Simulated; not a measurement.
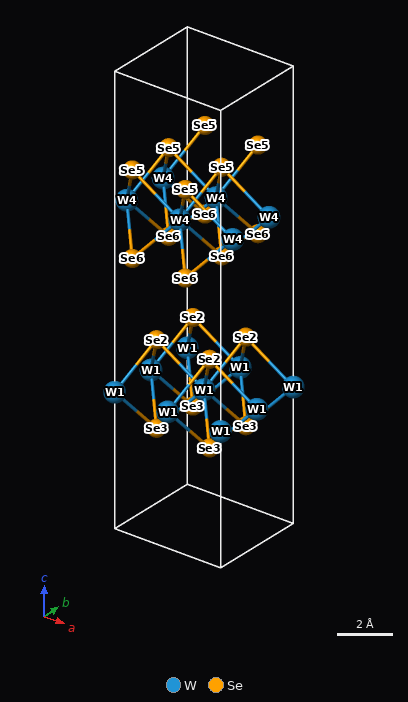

*The input geometry (ball-and-stick view of the 2 × 2 repeat of the cell, with the vacuum cut short, seen slightly off an axis; atoms are numbered from 1 in the order of the input).*

Near neighbours in the crystal (not all of them lie inside the picture): W has 6 Se at 2.54 Å; Se has 3 W at 2.54 Å.

# Geometry relaxation of WSe₂ (part 1 of 3)

WSe₂ (slab, 6 atoms in the cell), computed with DFT PBE+D3(BJ), scalar-relativistic, plane waves, PAW, no spin polarisation.

The input holds or restrains some coordinates. Figures and captions count atoms from 1; the log counts them from 0 in places.

Input:
```yaml
crystal:
  lattice:
    - [3.28568884, 0.0, 0.0]
    - [-1.64284442, 2.8454900043, 0.0]
    - [0.0, 0.0, 24.2378253952]
  atoms:
    - { symbol: W, position: [0.0, 0.0, 0.2551564322] }
    - { symbol: Se, position: [0.3333333333, 0.6666666667, 0.3246062435] }
    - { symbol: Se, position: [0.3333333333, 0.6666666667, 0.1856602202] }
    - { symbol: W, position: [0.0, 0.3333333333, 0.544639256] }
    - { symbol: Se, position: [0.3333333333, 1.0, 0.6141301472] }
    - { symbol: Se, position: [0.3333333333, 1.0, 0.4751883602] }
basis:
  ecutwfc: 420
kpoints:
  mp_grid: { grid: [9, 9, 1] }
hamiltonian:
  xc: pbe
  dispersion: d3bj
scf:
  occupations: { method: gaussian, width: 0.05 }
output:
  forces: true
  eigenvalues: true
relax:
  adjacent_minimum: "off"
  f_tol: 0.003
  max_steps: 20
  constraints: [{ site: 2 }, { sites: [0, 1, 3, 4, 5], fix: xy }]
efield:
  axis: 3
  dipole_correction: true
  ramp_width: 0.04
```

Launched with:
```bash
dft run input.yaml --threads 1 --pin off --max-ram 3072MiB --backend cpu --events-out ev --progress --plain --runs-dir out
```

What the program printed:
```
Engine: dft, x86_64-unknown-linux-gnu
Pseudopotentials: kind: paw
Pseudopotential: W, paw, valence charge 14, recommended cutoff 420 eV (normal), W.paw
Pseudopotential: Se, paw, valence charge 16, recommended cutoff 420 eV (normal), Se.paw
Functional definition: PBE
  parameter kappa = 0.804
  parameter beta = 0.06672455060314922
  exchange = pbe_x(kappa = kappa, mu = beta*pi^2/3)
  correlation = pbe_c(beta = beta)
Crystal: 6 atoms, lattice volume = 226.609 Å³
Basis set: ecut = 420 eV, 4497 PW (Γ), exchange–correlation on 48×48×360 points (8 copies of the dense FFT grid, shifted against one another)
Bands: 56, of which v1, the nominal top of the filled ones, is band 46 counted from 1 (45 counted from 0)
Symmetry: 1 space group operations
Space group: P1 (ITA 1), of the structure as read, at distance tolerance 6.1e-5 Å
k-points: 41 of 81 (time reversal used)
Non-local potential: W, projectors of the file, l = 0: 3, l = 1: 2, l = 2: 2, l = 3: 1
Non-local potential: Se, projectors of the file, l = 0: 2, l = 1: 2, l = 2: 3, l = 3: 1
PAW form: soft (Blöchl's): semilocal exchange-correlation on the pseudo side does not see the compensation charge
PAW one-centre angular grid: W, 590 points (default); XC on 64 Gauss nodes
PAW one-centre angular grid: Se, 590 points (default); XC on 64 Gauss nodes
Initial density: superposition of atomic densities (neutral atoms: chi_scale 0, normalization atom), corrected by the library's trained network
Initial wavefunctions: pseudopotential atomic-orbital guess
Functional: x = pbe(κ = 0.804, μ = 0.2195149727645171), c = pbe(β = 0.06672455060314922)
SCF iter   1: F=—  HF=-42651.569613 eV  |F-HF|=—  |Δ(HF+E_count)|=         —  Δρ=3.54e-3  dr2=5.32e-2  ethr=1.77e-3  p=0.000 e·Å  D=4.62e-7 V/Å  ΔV_dip=-0.00 eV  dr2_dipole=3.63e-10  V_vac-E_F(+/−)=4.23/4.23 eV  ⟨swp⟩=9.2  Hψ=9587  notcnv=0  defer=1
efield: sawtooth ramp at fractional position 0.8799 (placed from the atoms, in the widest stretch of the axis that holds none; the zero of the levels goes with the place), width 0.0400; the density the first Hamiltonian is built on has a dipole p = 0.000 e·Å; the dipole correction subtracts the counter field D = 4.62e-7 V/Å, which shifts the + side's vacuum level by -0.00 eV against the − side's; the planar-averaged density in the ramp window peaks in size at 3.4e-5 e/Å³
preconditioner: auto → Resta (q_TF=auto, 2.348 Å⁻¹)  ε∞=3.8  [insulator: Δε(μ)=1.583 eV  Ē_g=8.818 eV  σ=0.050 eV  W_gap=1.00  n_scr=60 (ndim 8)  ℏωp=14.8 eV  f_vac=0.461  D(μ)=0.00/eV (n_scr^D=0)  ε∞_Penn≈3.8  vacuum switching on, ρ_ref=5.6e-3 e/Å³]
SCF iter   2: F=—  HF=-42651.574179 eV  |F-HF|=—  |Δ(HF+E_count)|=   4.57e-3  Δρ=2.16e-3  dr2=2.21e-2  ethr=5.78e-5  p=0.000 e·Å  D=6.49e-6 V/Å  ΔV_dip=-0.00 eV  dr2_dipole=4.43e-9  V_vac-E_F(+/−)=4.33/4.33 eV  ⟨swp⟩=2.0  Hψ=3556  notcnv=0  defer=120
SCF iter   3: F=—  HF=-42651.574439 eV  |F-HF|=—  |Δ(HF+E_count)|=   2.61e-4  Δρ=1.40e-3  dr2=2.34e-3  ethr=2.41e-5  p=-0.000 e·Å  D=-1.04e-6 V/Å  ΔV_dip=0.00 eV  dr2_dipole=1.20e-11  V_vac-E_F(+/−)=4.27/4.27 eV  ⟨swp⟩=2.0  Hψ=2768  notcnv=0  defer=120
SCF iter   4: F=—  HF=-42651.576792 eV  |F-HF|=—  |Δ(HF+E_count)|=   2.35e-3  Δρ=3.42e-4  dr2=3.93e-4  ethr=2.55e-6  p=-0.000 e·Å  D=-1.22e-6 V/Å  ΔV_dip=0.00 eV  dr2_dipole=1.04e-9  V_vac-E_F(+/−)=4.28/4.28 eV  ⟨swp⟩=2.2  Hψ=2976  notcnv=0  defer=120
SCF iter   5: F=—  HF=-42651.576874 eV  |F-HF|=—  |Δ(HF+E_count)|=   8.20e-5  Δρ=8.92e-5  dr2=2.30e-5  ethr=4.28e-7  p=-0.000 e·Å  D=-5.47e-6 V/Å  ΔV_dip=0.00 eV  dr2_dipole=1.00e-10  V_vac-E_F(+/−)=4.27/4.27 eV  ⟨swp⟩=2.1  Hψ=2906  notcnv=0  defer=120
SCF iter   6: F=—  HF=-42651.576763 eV  |F-HF|=—  |Δ(HF+E_count)|=   1.11e-4  Δρ=3.43e-5  dr2=5.69e-6  ethr=2.51e-8  p=-0.000 e·Å  D=-3.62e-6 V/Å  ΔV_dip=0.00 eV  dr2_dipole=1.82e-10  V_vac-E_F(+/−)=4.27/4.27 eV  ⟨swp⟩=2.8  Hψ=3983  notcnv=0  defer=120
SCF iter   7: F=—  HF=-42651.576765 eV  |F-HF|=—  |Δ(HF+E_count)|=   2.75e-6  Δρ=1.33e-5  dr2=7.63e-7  ethr=6.18e-9  p=-0.000 e·Å  D=-6.57e-6 V/Å  ΔV_dip=0.00 eV  dr2_dipole=2.37e-10  V_vac-E_F(+/−)=4.27/4.27 eV  ⟨swp⟩=2.0  Hψ=2764  notcnv=0  defer=120
SCF iter   8: F=-42651.576766 eV  HF=-42651.576766 eV  |F-HF|=1.85e-8  |Δ(HF+E_count)|=   7.07e-7  Δρ=3.28e-6  dr2=4.04e-8  ethr=2.45e-10  p=0.000 e·Å  D=2.52e-6 V/Å  ΔV_dip=-0.00 eV  dr2_dipole=6.64e-9  V_vac-E_F(+/−)=4.27/4.27 eV  ⟨swp⟩=13.2  Hψ=10916  notcnv=0
SCF 1 converged in 8 iterations: F = -42651.576766 eV  dr2 = 4.04e-8
  greatest PAW one-centre occupation: 1.000 electrons in one spin orbital (limit 2), on the Se atom at site 1 (counted from 0), in its partial waves of l = 2
relax step   1: F+E_penalty+E_count = -42651.57676621 eV  Δ(F+E_penalty+E_count) = +0.000e0 eV  max|allowed force component| = 7.720e-2 eV/Å  Δτ_max = 0.0000 Å  (8 SCF iters, dr2 threshold 2.25e-7 eV, accepted)
Initial density: handed on by an earlier stage of this run
Initial wavefunctions: those handed on with the density
iter 1 solved again at ethr=1.61e-4 eV; its pass at ethr=3.10e-3 eV (dr2=1.48e-1 eV) is discarded
SCF iter   1: F=—  HF=-42651.604204 eV  |F-HF|=—  |Δ(HF+E_count)|=         —  Δρ=8.70e-3  dr2=1.51e-1  ethr=1.61e-4  p=-0.000 e·Å  D=-3.32e-6 V/Å  ΔV_dip=0.00 eV  dr2_dipole=9.26e-3  V_vac-E_F(+/−)=4.28/4.28 eV  ⟨swp⟩=1.7  Hψ=8494  notcnv=0  defer=115
efield: sawtooth ramp at fractional position 0.8799 (handed on by an earlier solve), width 0.0400; the density the first Hamiltonian is built on has a dipole p = -0.000 e·Å; the dipole correction subtracts the counter field D = -3.32e-6 V/Å, which shifts the + side's vacuum level by +0.00 eV against the − side's; the planar-averaged density in the ramp window peaks in size at 1.5e-5 e/Å³
preconditioner: auto → Resta (q_TF=auto, 2.348 Å⁻¹)  ε∞=3.8  [insulator: Δε(μ)=1.494 eV  Ē_g=8.810 eV  σ=0.050 eV  W_gap=1.00  n_scr=60 (ndim 8)  ℏωp=14.8 eV  f_vac=0.461  D(μ)=0.00/eV (n_scr^D=0)  ε∞_Penn≈3.8  vacuum switching on, ρ_ref=5.6e-3 e/Å³]
SCF iter   2: F=—  HF=-42651.594064 eV  |F-HF|=—  |Δ(HF+E_count)|=   1.01e-2  Δρ=4.30e-3  dr2=5.58e-2  ethr=1.61e-4  p=0.019 e·Å  D=1.54e-2 V/Å  ΔV_dip=-0.37 eV  dr2_dipole=9.72e-3  V_vac-E_F(+/−)=3.96/4.34 eV  ⟨swp⟩=2.6  Hψ=2947  notcnv=0  defer=115
SCF iter   3: F=—  HF=-42651.591455 eV  |F-HF|=—  |Δ(HF+E_count)|=   2.61e-3  Δρ=2.87e-3  dr2=2.86e-2  ethr=6.06e-5  p=-0.002 e·Å  D=-1.37e-3 V/Å  ΔV_dip=0.03 eV  dr2_dipole=3.51e-3  V_vac-E_F(+/−)=4.30/4.26 eV  ⟨swp⟩=2.0  Hψ=2967  notcnv=0  defer=115
SCF iter   4: F=—  HF=-42651.589636 eV  |F-HF|=—  |Δ(HF+E_count)|=   1.82e-3  Δρ=4.07e-4  dr2=3.70e-4  ethr=3.11e-5  p=0.003 e·Å  D=2.19e-3 V/Å  ΔV_dip=-0.05 eV  dr2_dipole=6.07e-5  V_vac-E_F(+/−)=4.23/4.28 eV  ⟨swp⟩=1.6  Hψ=2789  notcnv=0  defer=115
SCF iter   5: F=—  HF=-42651.589543 eV  |F-HF|=—  |Δ(HF+E_count)|=   9.30e-5  Δρ=2.12e-4  dr2=3.61e-4  ethr=4.02e-7  p=0.000 e·Å  D=3.56e-4 V/Å  ΔV_dip=-0.01 eV  dr2_dipole=2.65e-5  V_vac-E_F(+/−)=4.27/4.27 eV  ⟨swp⟩=2.8  Hψ=3840  notcnv=0  defer=115
SCF iter   6: F=—  HF=-42651.589513 eV  |F-HF|=—  |Δ(HF+E_count)|=   3.09e-5  Δρ=5.50e-5  dr2=1.87e-5  ethr=3.92e-7  p=0.001 e·Å  D=6.08e-4 V/Å  ΔV_dip=-0.01 eV  dr2_dipole=6.02e-6  V_vac-E_F(+/−)=4.27/4.28 eV  ⟨swp⟩=2.0  Hψ=2525  notcnv=0  defer=115
SCF iter   7: F=—  HF=-42651.589514 eV  |F-HF|=—  |Δ(HF+E_count)|=   1.33e-6  Δρ=3.59e-5  dr2=1.08e-5  ethr=2.03e-8  p=0.000 e·Å  D=1.19e-4 V/Å  ΔV_dip=-0.00 eV  dr2_dipole=1.53e-7  V_vac-E_F(+/−)=4.27/4.28 eV  ⟨swp⟩=2.1  Hψ=3944  notcnv=0  defer=115
SCF iter   8: F=—  HF=-42651.589515 eV  |F-HF|=—  |Δ(HF+E_count)|=   1.04e-6  Δρ=1.92e-5  dr2=1.82e-6  ethr=1.18e-8  p=0.000 e·Å  D=4.21e-5 V/Å  ΔV_dip=-0.00 eV  dr2_dipole=2.48e-7  V_vac-E_F(+/−)=4.28/4.28 eV  ⟨swp⟩=2.0  Hψ=3842  notcnv=0  defer=115
SCF iter   9: F=-42651.589515 eV  HF=-42651.589515 eV  |F-HF|=3.73e-8  |Δ(HF+E_count)|=   1.53e-7  Δρ=6.59e-6  dr2=1.60e-7  ethr=4.05e-10  p=-0.000 e·Å  D=-6.99e-5 V/Å  ΔV_dip=0.00 eV  dr2_dipole=2.14e-9  V_vac-E_F(+/−)=4.28/4.28 eV  ⟨swp⟩=12.8  Hψ=10767  notcnv=0
SCF 2 converged in 9 iterations: F = -42651.589515 eV  dr2 = 1.60e-7
  greatest PAW one-centre occupation: 1.000 electrons in one spin orbital (limit 2), on the Se atom at site 5 (counted from 0), in its partial waves of l = 2
relax step   2: F+E_penalty+E_count = -42651.58951472 eV  Δ(F+E_penalty+E_count) = -1.275e-2 eV  max|allowed force component| = 1.415e-1 eV/Å  Δτ_max = 0.1902 Å  (9 SCF iters, dr2 threshold 3.72e-7 eV, accepted)
SCF iter   1: F=—  HF=-42651.597248 eV  |F-HF|=—  |Δ(HF+E_count)|=         —  Δρ=3.76e-3  dr2=2.67e-2  ethr=2.94e-4  p=-0.000 e·Å  D=-6.63e-5 V/Å  ΔV_dip=0.00 eV  dr2_dipole=2.33e-3  V_vac-E_F(+/−)=4.28/4.28 eV  ⟨swp⟩=4.9  Hψ=5241  notcnv=0  defer=115
efield: sawtooth ramp at fractional position 0.8799 (handed on by an earlier solve), width 0.0400; the density the first Hamiltonian is built on has a dipole p = -0.000 e·Å; the dipole correction subtracts the counter field D = -6.63e-5 V/Å, which shifts the + side's vacuum level by +0.00 eV against the − side's; the planar-averaged density in the ramp window peaks in size at 1.5e-5 e/Å³
preconditioner: auto → Resta (q_TF=auto, 2.348 Å⁻¹)  ε∞=3.8  [insulator: Δε(μ)=1.523 eV  Ē_g=8.831 eV  σ=0.050 eV  W_gap=1.00  n_scr=60 (ndim 8)  ℏωp=14.8 eV  f_vac=0.463  D(μ)=0.00/eV (n_scr^D=0)  ε∞_Penn≈3.8  vacuum switching on, ρ_ref=5.7e-3 e/Å³]
SCF iter   2: F=—  HF=-42651.594953 eV  |F-HF|=—  |Δ(HF+E_count)|=   2.29e-3  Δρ=1.86e-3  dr2=9.25e-3  ethr=2.91e-5  p=0.010 e·Å  D=7.74e-3 V/Å  ΔV_dip=-0.19 eV  dr2_dipole=2.39e-3  V_vac-E_F(+/−)=4.13/4.31 eV  ⟨swp⟩=2.0  Hψ=3294  notcnv=0  defer=115
SCF iter   3: F=—  HF=-42651.594484 eV  |F-HF|=—  |Δ(HF+E_count)|=   4.69e-4  Δρ=1.23e-3  dr2=5.09e-3  ethr=1.01e-5  p=-0.001 e·Å  D=-7.10e-4 V/Å  ΔV_dip=0.02 eV  dr2_dipole=9.13e-4  V_vac-E_F(+/−)=4.29/4.27 eV  ⟨swp⟩=2.0  Hψ=3009  notcnv=0  defer=115
SCF iter   4: F=—  HF=-42651.594127 eV  |F-HF|=—  |Δ(HF+E_count)|=   3.57e-4  Δρ=1.74e-4  dr2=7.76e-5  ethr=5.53e-6  p=0.001 e·Å  D=1.16e-3 V/Å  ΔV_dip=-0.03 eV  dr2_dipole=2.06e-5  V_vac-E_F(+/−)=4.26/4.29 eV  ⟨swp⟩=2.0  Hψ=2477  notcnv=0  defer=115
SCF iter   5: F=—  HF=-42651.594004 eV  |F-HF|=—  |Δ(HF+E_count)|=   1.23e-4  Δρ=1.00e-4  dr2=8.81e-5  ethr=8.44e-8  p=0.000 e·Å  D=1.67e-4 V/Å  ΔV_dip=-0.00 eV  dr2_dipole=6.70e-6  V_vac-E_F(+/−)=4.27/4.27 eV  ⟨swp⟩=3.6  Hψ=4525  notcnv=0  defer=115
SCF iter   6: F=—  HF=-42651.593994 eV  |F-HF|=—  |Δ(HF+E_count)|=   9.50e-6  Δρ=2.48e-5  dr2=4.40e-6  ethr=8.44e-8  p=0.000 e·Å  D=2.46e-4 V/Å  ΔV_dip=-0.01 eV  dr2_dipole=1.58e-7  V_vac-E_F(+/−)=4.27/4.28 eV  ⟨swp⟩=2.0  Hψ=2525  notcnv=0  defer=115
SCF iter   7: F=—  HF=-42651.593995 eV  |F-HF|=—  |Δ(HF+E_count)|=   3.30e-7  Δρ=1.57e-5  dr2=2.17e-6  ethr=1.36e-9  p=0.000 e·Å  D=8.01e-5 V/Å  ΔV_dip=-0.00 eV  dr2_dipole=1.49e-8  V_vac-E_F(+/−)=4.28/4.28 eV  ⟨swp⟩=13.6  Hψ=11084  notcnv=0
SCF iter   8: F=-42651.593995 eV  HF=-42651.593995 eV  |F-HF|=2.87e-7  |Δ(HF+E_count)|=   9.89e-8  Δρ=7.66e-6  dr2=2.69e-7  ethr=1.36e-9  p=0.000 e·Å  D=4.14e-5 V/Å  ΔV_dip=-0.00 eV  dr2_dipole=8.40e-8  V_vac-E_F(+/−)=4.28/4.28 eV  ⟨swp⟩=6.8  Hψ=9497  notcnv=0
SCF 3 converged in 8 iterations: F = -42651.593995 eV  dr2 = 2.69e-7
relax step   3: F+E_penalty+E_count = -42651.59399450 eV  Δ(F+E_penalty+E_count) = -4.480e-3 eV  max|allowed force component| = 9.019e-3 eV/Å  Δτ_max = 0.0818 Å  (8 SCF iters, dr2 threshold 1.25e-6 eV, accepted)
SCF iter   1: F=—  HF=-42651.597821 eV  |F-HF|=—  |Δ(HF+E_count)|=         —  Δρ=3.88e-3  dr2=2.84e-2  ethr=3.13e-4  p=0.000 e·Å  D=4.36e-5 V/Å  ΔV_dip=-0.00 eV  dr2_dipole=1.89e-3  V_vac-E_F(+/−)=4.28/4.28 eV  ⟨swp⟩=4.8  Hψ=5263  notcnv=0  defer=115
efield: sawtooth ramp at fractional position 0.8799 (handed on by an earlier solve), width 0.0400; the density the first Hamiltonian is built on has a dipole p = 0.000 e·Å; the dipole correction subtracts the counter field D = 4.36e-5 V/Å, which shifts the + side's vacuum level by -0.00 eV against the − side's; the planar-averaged density in the ramp window peaks in size at 2.1e-6 e/Å³
preconditioner: auto → Resta (q_TF=auto, 2.348 Å⁻¹)  ε∞=3.8  [insulator: Δε(μ)=1.511 eV  Ē_g=8.838 eV  σ=0.050 eV  W_gap=1.00  n_scr=60 (ndim 8)  ℏωp=14.8 eV  f_vac=0.464  D(μ)=0.00/eV (n_scr^D=0)  ε∞_Penn≈3.8  vacuum switching on, ρ_ref=5.7e-3 e/Å³]
SCF iter   2: F=—  HF=-42651.595356 eV  |F-HF|=—  |Δ(HF+E_count)|=   2.46e-3  Δρ=1.92e-3  dr2=1.00e-2  ethr=3.09e-5  p=0.009 e·Å  D=7.07e-3 V/Å  ΔV_dip=-0.17 eV  dr2_dipole=1.98e-3  V_vac-E_F(+/−)=4.14/4.31 eV  ⟨swp⟩=2.0  Hψ=3278  notcnv=0  defer=115
SCF iter   3: F=—  HF=-42651.594933 eV  |F-HF|=—  |Δ(HF+E_count)|=   4.23e-4  Δρ=1.26e-3  dr2=5.86e-3  ethr=1.09e-5  p=-0.001 e·Å  D=-8.70e-4 V/Å  ΔV_dip=0.02 eV  dr2_dipole=8.99e-4  V_vac-E_F(+/−)=4.29/4.27 eV  ⟨swp⟩=2.0  Hψ=3005  notcnv=0  defer=115
SCF iter   4: F=—  HF=-42651.594531 eV  |F-HF|=—  |Δ(HF+E_count)|=   4.02e-4  Δρ=1.76e-4  dr2=6.83e-5  ethr=6.37e-6  p=0.001 e·Å  D=1.11e-3 V/Å  ΔV_dip=-0.03 eV  dr2_dipole=2.07e-5  V_vac-E_F(+/−)=4.26/4.29 eV  ⟨swp⟩=2.0  Hψ=2453  notcnv=0  defer=115
SCF iter   5: F=—  HF=-42651.594538 eV  |F-HF|=—  |Δ(HF+E_count)|=   6.86e-6  Δρ=8.88e-5  dr2=1.37e-4  ethr=7.43e-8  p=-0.000 e·Å  D=-1.64e-4 V/Å  ΔV_dip=0.00 eV  dr2_dipole=2.83e-5  V_vac-E_F(+/−)=4.28/4.28 eV  ⟨swp⟩=3.2  Hψ=4036  notcnv=0  defer=115
SCF iter   6: F=—  HF=-42651.594525 eV  |F-HF|=—  |Δ(HF+E_count)|=   1.30e-5  Δρ=2.36e-5  dr2=4.37e-6  ethr=7.43e-8  p=0.000 e·Å  D=1.89e-4 V/Å  ΔV_dip=-0.00 eV  dr2_dipole=1.00e-8  V_vac-E_F(+/−)=4.28/4.28 eV  ⟨swp⟩=2.0  Hψ=2587  notcnv=0  defer=115
SCF iter   7: F=—  HF=-42651.594420 eV  |F-HF|=—  |Δ(HF+E_count)|=   1.05e-4  Δρ=1.39e-5  dr2=1.27e-6  ethr=4.75e-9  p=0.000 e·Å  D=6.00e-5 V/Å  ΔV_dip=-0.00 eV  dr2_dipole=7.96e-9  V_vac-E_F(+/−)=4.28/4.28 eV  ⟨swp⟩=2.0  Hψ=4003  notcnv=0  defer=115
SCF iter   8: F=—  HF=-42651.594420 eV  |F-HF|=—  |Δ(HF+E_count)|=   1.48e-7  Δρ=9.12e-6  dr2=5.89e-7  ethr=1.39e-9  p=0.000 e·Å  D=3.81e-5 V/Å  ΔV_dip=-0.00 eV  dr2_dipole=5.58e-8  V_vac-E_F(+/−)=4.28/4.28 eV  ⟨swp⟩=2.0  Hψ=2767  notcnv=0  defer=115
SCF iter   9: F=—  HF=-42651.594420 eV  |F-HF|=—  |Δ(HF+E_count)|=   6.32e-8  Δρ=2.42e-6  dr2=2.85e-8  ethr=6.40e-10  p=0.000 e·Å  D=5.85e-6 V/Å  ΔV_dip=-0.00 eV  dr2_dipole=5.66e-9  V_vac-E_F(+/−)=4.28/4.28 eV  ⟨swp⟩=2.1  Hψ=2742  notcnv=0  defer=115
SCF iter  10: F=-42651.594420 eV  HF=-42651.594420 eV  |F-HF|=3.32e-9  |Δ(HF+E_count)|=   1.08e-8  Δρ=7.26e-7  dr2=1.58e-9  ethr=9.78e-12  p=-0.000 e·Å  D=-8.89e-6 V/Å  ΔV_dip=0.00 eV  dr2_dipole=1.33e-11  V_vac-E_F(+/−)=4.28/4.28 eV  ⟨swp⟩=13.3  Hψ=10692  notcnv=0
SCF 4 converged in 10 iterations: F = -42651.594420 eV  dr2 = 1.58e-9
relax step   4: F+E_penalty+E_count = -42651.59441984 eV  Δ(F+E_penalty+E_count) = -4.253e-4 eV  max|allowed force component| = 2.840e-2 eV/Å  Δτ_max = 0.0815 Å  (10 SCF iters, accepted)
```

The PBE+D3(BJ) relaxation behind this (6 atoms in its input) took 2.2 min on one thread of Intel Xeon Platinum 8559C (Emerald Rapids), with a peak memory of 0.75 GiB. The host was shared, so the time is rough. The program was a development build.
